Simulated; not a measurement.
# BaZnPF: optical spectrum from first principles

What colour and refractive index does BaZnPF have at this level of theory?

Program: an electronic-structure code. Level of theory: DFT, PBE, plane-wave PAW, default files, scalar-relativistic, independent-particle optical response without local fields. Results are calculated unless marked as measured.

## (1) Set-up

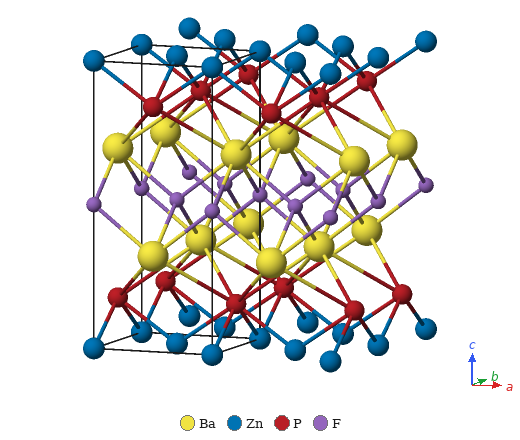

Start, viewed slightly off an axis; barium yellow, zinc blue, phosphorus red, fluorine purple. 2×2×1 cells are drawn. Some periodic images of atoms are drawn too.

## (2) Ground state and bands

First the ground state: is it a metal or has it a gap?

This step: DFT, PBE, plane-wave PAW, default files, scalar-relativistic, ground state.

Input file input.yaml:

```yaml
crystal:
  lattice:
    - [4.15634, 0.0, 0.0]
    - [0.0, 4.15634, 0.0]
    - [0.0, 0.0, 9.45743]
  atoms:
    - { symbol: Ba, position: [0.0, 0.5, 0.66823] }
    - { symbol: Ba, position: [0.5, 0.0, 0.33177] }
    - { symbol: Zn, position: [0.0, 0.0, 0.0] }
    - { symbol: Zn, position: [0.5, 0.5, 0.0] }
    - { symbol: P, position: [0.5, 0.0, 0.8509] }
    - { symbol: P, position: [0.0, 0.5, 0.1491] }
    - { symbol: F, position: [0.0, 0.0, 0.5] }
    - { symbol: F, position: [0.5, 0.5, 0.5] }
kpoints:
  mp_grid: { grid: [6, 6, 3] }
  band_path:
    path:
      - [[0.0, 0.0, 0.0], [0.0, 0.5, 0.0], [0.5, 0.5, 0.0], [0.0, 0.0, 0.0], [0.0, 0.0, 0.5], [0.0, 0.5, 0.5], [0.5, 0.5, 0.5], [0.0, 0.0, 0.5]]
      - [[0.0, 0.5, 0.0], [0.0, 0.5, 0.5]]
      - [[0.5, 0.5, 0.0], [0.5, 0.5, 0.5]]
    npoints: 6
scf:
  occupations: { method: fermi_dirac, width: 0.05 }
  n_extra_bands: 12
hamiltonian:
  xc: pbe
  pseudopotentials: { kind: paw }
output:
  forces: true
  stress: true
  populations: true
  write_bands: true
  write_density: true
  write_potential: true
  elf: true
  volumetric_format: npy
```

On the command line:

```
$ dft run input.yaml --threads 4 --pin off --max-ram 8192MiB --backend cpu --events-out ev --progress --plain --runs-dir out
```

Numbers of over 12 decimals in the logs are rounded to 6 here.

The log of the run:

```text
scf.n_extra_bands = 12 over 34 filled bands (N_el = 68.0): the run solves 46 bands
Engine: dft, x86_64-unknown-linux-gnu
Pseudopotentials: kind: paw
Pseudopotential: Ba, paw, valence charge 10, recommended cutoff 420 eV (normal), Ba.paw
Pseudopotential: Zn, paw, valence charge 12, recommended cutoff 420 eV (normal), Zn.paw
Pseudopotential: P, paw, valence charge 5, recommended cutoff 420 eV (normal), P.paw
Pseudopotential: F, paw, valence charge 7, recommended cutoff 420 eV (normal), F.paw
Functional definition: PBE
  parameter kappa = 0.804
  parameter beta = 0.066725
  exchange = pbe_x(kappa = kappa, mu = beta*pi^2/3)
  correlation = pbe_c(beta = beta)
Crystal: 8 atoms, lattice volume = 163.379 Å³
Basis set: ecut = 420 eV, 3159 PW (Γ), exchange–correlation on 60×60×128 points (8 copies of the dense FFT grid, shifted against one another)
Bands: 46, of which v1, the nominal top of the filled ones, is band 34 counted from 1 (33 counted from 0)
Symmetry: 16 space group operations
Space group: P4/nmm (ITA 129), of the structure as read, at distance tolerance 5.5e-5 Å
k-points: 20 of 108
Non-local potential: Ba, projectors of the file, l = 0: 3, l = 1: 2, l = 2: 2, l = 3: 2
Non-local potential: Zn, projectors of the file, l = 0: 2, l = 1: 2, l = 2: 3, l = 3: 1
Non-local potential: P, projectors of the file, l = 0: 2, l = 1: 2, l = 2: 2
Non-local potential: F, projectors of the file, l = 0: 2, l = 1: 2, l = 2: 1
PAW form: soft (Blöchl's): semilocal exchange-correlation on the pseudo side does not see the compensation charge
PAW one-centre angular grid: Ba, 194 points (default); XC on 64 Gauss nodes
PAW one-centre angular grid: Zn, 590 points (default); XC on 64 Gauss nodes
PAW one-centre angular grid: P, 110 points (default); XC on 64 Gauss nodes
PAW one-centre angular grid: F, 110 points (default); XC on 64 Gauss nodes
Initial density: superposition of atomic densities (neutral atoms: chi_scale 0, normalization atom), corrected by the library's trained network
Initial wavefunctions: pseudopotential atomic-orbital guess
Functional: x = pbe(κ = 0.804, μ = 0.219515), c = pbe(β = 0.066725)
SCF iter   1: F=—  HF=-21674.910226 eV  |F-HF|=—  |Δ(HF+E_count)|=         —  Δρ=1.71e-3  dr2=5.48e-3  ethr=1.77e-3  ⟨swp⟩=9.8  Hψ=5289  notcnv=0  defer=15
preconditioner: auto → Resta (q_TF=auto, 2.357 Å⁻¹)  ε∞=5.0  [insulator: Δε(μ)=0.418 eV  Ē_g=11.281 eV  σ=0.050 eV  W_gap=0.96  n_scr=38 (ndim 8)  ℏωp=22.5 eV  f_vac=0.011  D(μ)=0.04/eV (n_scr^D=0)  ε∞_Penn≈5.0]
SCF iter   2: F=—  HF=-21674.910729 eV  |F-HF|=—  |Δ(HF+E_count)|=   5.03e-4  Δρ=1.12e-3  dr2=2.19e-3  ethr=8.06e-6  ⟨swp⟩=2.4  Hψ=1823  notcnv=0  defer=52
SCF iter   3: F=—  HF=-21674.910725 eV  |F-HF|=—  |Δ(HF+E_count)|=   3.93e-6  Δρ=5.55e-4  dr2=4.84e-4  ethr=3.22e-6  ⟨swp⟩=2.0  Hψ=1236  notcnv=0  defer=52
SCF iter   4: F=—  HF=-21674.910825 eV  |F-HF|=—  |Δ(HF+E_count)|=   9.96e-5  Δρ=2.12e-4  dr2=6.77e-5  ethr=7.12e-7  ⟨swp⟩=2.0  Hψ=1271  notcnv=0  defer=52
SCF iter   5: F=—  HF=-21674.910879 eV  |F-HF|=—  |Δ(HF+E_count)|=   5.39e-5  Δρ=1.26e-4  dr2=1.94e-5  ethr=9.96e-8  ⟨swp⟩=2.0  Hψ=1267  notcnv=0  defer=52
SCF iter   6: F=—  HF=-21674.910877 eV  |F-HF|=—  |Δ(HF+E_count)|=   2.36e-6  Δρ=4.50e-5  dr2=3.30e-6  ethr=2.86e-8  ⟨swp⟩=2.0  Hψ=1239  notcnv=0  defer=52
SCF iter   7: F=—  HF=-21674.910878 eV  |F-HF|=—  |Δ(HF+E_count)|=   1.11e-6  Δρ=1.43e-5  dr2=4.12e-7  ethr=4.86e-9  ⟨swp⟩=2.0  Hψ=1035  notcnv=0  defer=52
SCF iter   8: F=-21674.910878 eV  HF=-21674.910878 eV  |F-HF|=2.57e-9  |Δ(HF+E_count)|=   2.05e-7  Δρ=2.62e-6  dr2=1.45e-8  ethr=1.47e-10  ⟨swp⟩=17.4  Hψ=7534  notcnv=0
SCF 1 converged in 8 iterations: F = -21674.910878 eV  dr2 = 1.45e-8
  greatest PAW one-centre occupation: 0.983 electrons in one spin orbital (limit 2), on the Zn atom at site 3 (counted from 0), in its partial waves of l = 2
NSCF: frozen V_eff on 57 k-points
SCF converged after 8 iterations
Free energy (F): -21674.910878 eV
Harris-Foulkes:  -21674.910878 eV  (|F-HF|=2.57e-9)
Internal energy: -21674.910456 eV  (E = F + TS)
E sigma→0 (E₀):  -21674.910667 eV
Entropy (-TS):   -0.000422 eV (-0.053 meV/atom)
Fermi energy:    8.742021 eV
--- Per-component energies (eV) ---
  E_band       = -38.810463
  E_kinetic    = 1155.623728
  E_local      = -5943.761773  (includes V_loc(G=0)·N_el)
  E_nonlocal   = 1553.969661
  E_hartree    = 2455.532388
  E_xc         = -897.097431
  E_vxc        = -706.451073  (∫ρ·V_xc dr)
  E_paw        = -15645.123596  (= ΣΔE_a)
  E_vpaw       = -1009.253280  (= ΣTr[D̂ρ^β])
  E_aug_tail   = 0.003365  (compensation charges beyond the density's cutoff)
  E_ewald      = -4354.056797
  E_smearing   = -0.000422  (= −TS)
  E_closure    = -0.000000  (closes the sum)
  Σ components = -21674.910878   (vs F -21674.910878, Δ=0.00e0)
--- Forces (eV/Å), atoms counted from 1 ---
  atom   1  Ba     0.00000000     0.00000000     0.14679426
  atom   2  Ba     0.00000000     0.00000000    -0.14679426
  atom   3  Zn     0.00000000     0.00000000    -0.00000000
  atom   4  Zn     0.00000000     0.00000000     0.00000000
  atom   5  P      0.00000000     0.00000000    -0.03640219
  atom   6  P      0.00000000     0.00000000     0.03640219
  atom   7  F      0.00000000     0.00000000     0.00000000
  atom   8  F      0.00000000     0.00000000    -0.00000000
  max |Σ_I F_I| component: 6.94e-17 eV/Å
--- Stress (GPa, compression-positive) ---
        0.910793       0.000000       0.000000
        0.000000       0.910793       0.000000
        0.000000       0.000000       1.037036
  P = ⅓ Tr σ = 0.9529 GPa (9.529 kbar)
--- Band table (eV; the first three rows and the last of 20) ---
  k-point 0: bands = [... 30 lower, 6.2978, 7.9429, 8.4816, 8.4816, 8.9216, 10.1198, 10.7938, 10.9157, ... 8 higher]
  k-point 1: bands = [... 30 lower, 6.2967, 7.7499, 8.4772, 8.4772, 8.9978, 10.2125, 10.4401, 11.3409, ... 8 higher]
  k-point 2: bands = [... 30 lower, 6.4895, 7.6489, 7.9752, 8.3838, 9.6434, 10.9112, 11.0363, 11.8129, ... 8 higher]
  k-point 19: bands = [... 30 lower, 6.0688, 6.0688, 6.1091, 6.1091, 11.1597, 11.1597, 11.7441, 11.7441, ... 8 higher]
--- Löwdin populations: 8 sites ---
  site symbol       q [e]
     0     Ba      8.3088
     1     Ba      8.3088
     2     Zn     10.8246
     3     Zn     10.8246
     4      P      6.5652
     5      P      6.5652
     6      F      7.7778
     7      F      7.7778
  spilling = 0.015399 (of n_electrons = 68.000000)
```

It took 10 s on 4 threads of AMD EPYC 9R14 (Zen 4), shared host; peak memory 0.78 GiB.

This step gave:

| Item | Value |
| --- | --- |
| free energy | -21674.9109 eV |
| Fermi energy | 8.742 eV |
| gap by band count | 0.4400 eV |
| electrons | 68 |
| symmetry operations | 16 |
| pressure | 0.9529 GPa |
| volume | 163.4 Å³ |
| gap on the path | 0.44 eV |
| least direct gap on the path | 0.44 eV |

There is a gap, 0.44 eV on the path, so no carriers' term is needed. The cell is left with a pressure of 1.0 GPa and forces up to 0.15 eV/Å, as it stands unrelaxed at this level.

Electronic bands along the path, in eV, zero at the Fermi level; v1 is the highest filled band, c1 the lowest empty one:

```csv
point,v4,v3,v2,v1,c1,c2,c3,c4
Γ,-2.44,-0.80,-0.26,-0.26,0.18,1.38,2.05,2.17
X,-1.25,-1.25,-1.18,-1.18,1.78,1.78,2.72,2.72
M,-2.72,-2.72,-2.59,-2.59,2.32,2.32,2.93,2.93
Γ,-2.44,-0.80,-0.26,-0.26,0.18,1.38,2.05,2.17
Z,-2.45,-1.05,-0.27,-0.27,0.28,1.51,1.60,2.75
R,-1.23,-1.23,-1.17,-1.17,1.88,1.88,2.69,2.69
A,-2.66,-2.66,-2.65,-2.65,2.46,2.46,3.03,3.03
Z,-2.45,-1.05,-0.27,-0.27,0.28,1.51,1.60,2.75
jump to X,-1.25,-1.25,-1.18,-1.18,1.78,1.78,2.72,2.72
R,-1.23,-1.23,-1.17,-1.17,1.88,1.88,2.69,2.69
jump to M,-2.72,-2.72,-2.59,-2.59,2.32,2.32,2.93,2.93
A,-2.66,-2.66,-2.65,-2.65,2.46,2.46,3.03,3.03
```

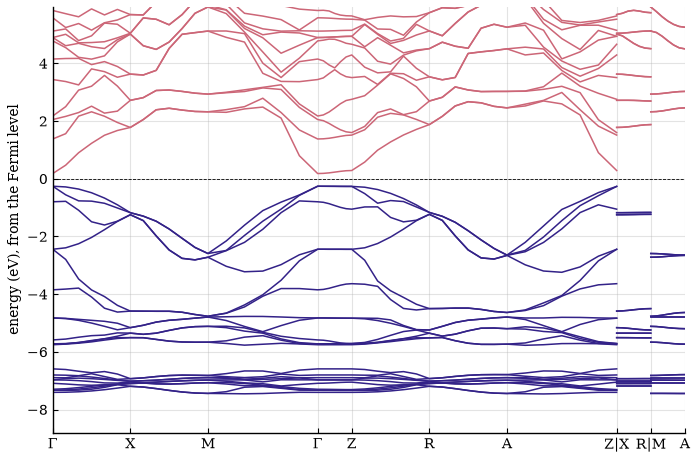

Electronic bands along the path; lines of filled and empty bands in two colours.

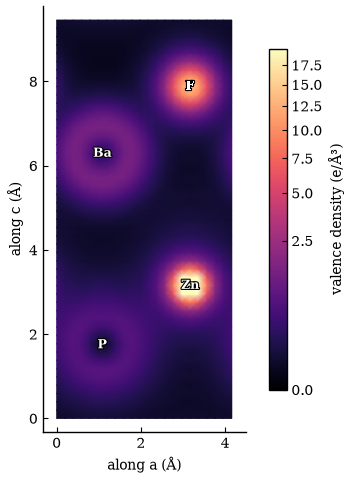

Valence density in the ac plane at fractional y = 0.000, with atoms of Ba and Zn and P and F within 0.2 Å of it. It is the smooth field of the valence electrons, not physical close to the nuclei. The map starts off the cell's origin, so that atoms lie inside it. The colour scale is stretched toward low values.

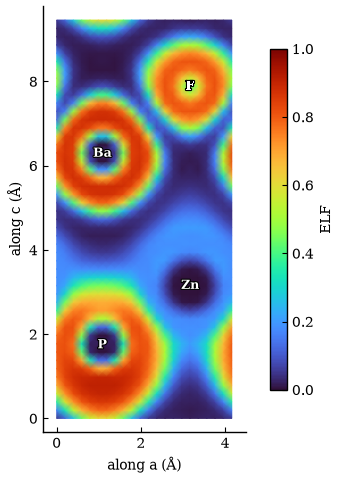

ELF in the ac plane at fractional y = 0.000, with atoms of Ba and Zn and P and F within 0.2 Å of it. It is the smooth field of the valence electrons, not physical close to the nuclei. The map starts off the cell's origin, so that atoms lie inside it.

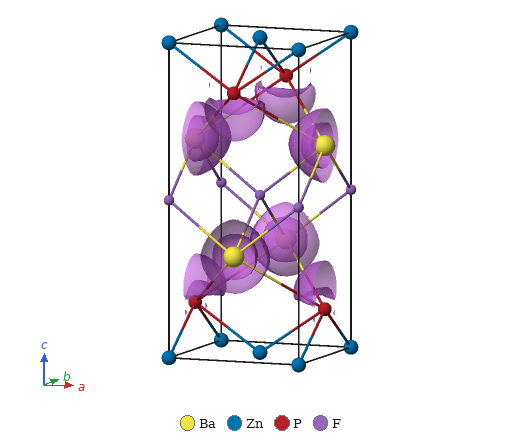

Surface of ELF = 0.83.

[end of part 1 of 2]

[Logs are printed without paths, hosts, clocks, repeated set-up lines and the standing remarks that a program may print on its own settings, such as how far it seeks lower states.]

[Hosts, paths, dates, database ids (printed as entryN), source tags and the programs' standing remarks are cut or masked in the printed files.]
